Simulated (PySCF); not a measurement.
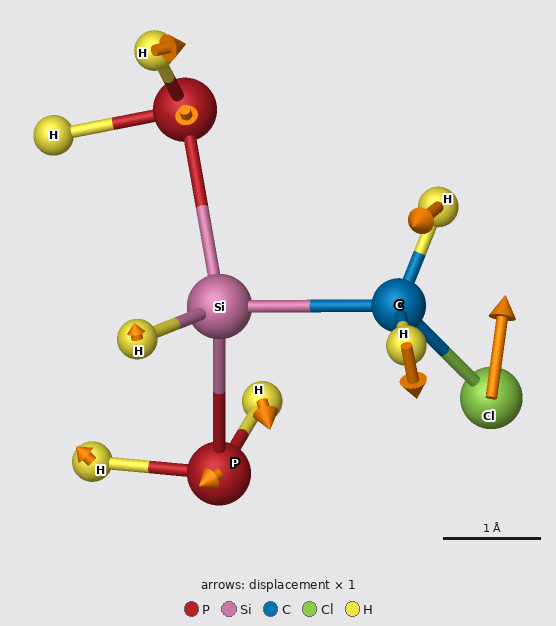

A relaxation of CH₇ClP₂Si. The starting structure is drawn; orange arrows show the displacements, at their true length. The two geometries are superimposed by the best rigid fit.

The picture is a ball-and-stick view, seen at a tilt.

The start comes from GFN2-xTB. Its atoms were then displaced at random by about 0.01 Å.

Method: PBE0-D3(BJ)/def2-SVP geometry optimisation, gas phase in PySCF 2.14.0, density-fitted response routines. 

> Describe the change and its energy.

The energy falls by 7.98 kcal/mol in 10 geometry steps. The Cl atom moves most after the best rigid fit: 1.10 Å. By element the largest moves are Cl 1.10 Å, H 0.78 Å, P 0.29 Å, C 0.05 Å, Si 0.04 Å. Near-neighbour distances that change, for instance: Cl–P 3.071 → 3.778 Å, C–Si 1.958 → 1.898 Å, H–P 1.373 → 1.432 Å, C–H 1.056 → 1.100 Å. Bond angles that change, for instance: P–Si–C 102.4° → 107.1°, P–Si–P 115.8° → 111.8°, Si–P–H 96.6° → 93.8°. Among other motions, groups turn about C–Si by about 50°.

Timing: the PBE0-D3(BJ)/def2-SVP geometry optimisation behind this (12 atoms in its input) took 1.9 min on one thread of Arm Neoverse N1, with a peak memory of 0.51 GiB. The host was shared with other jobs, which can slow a run.
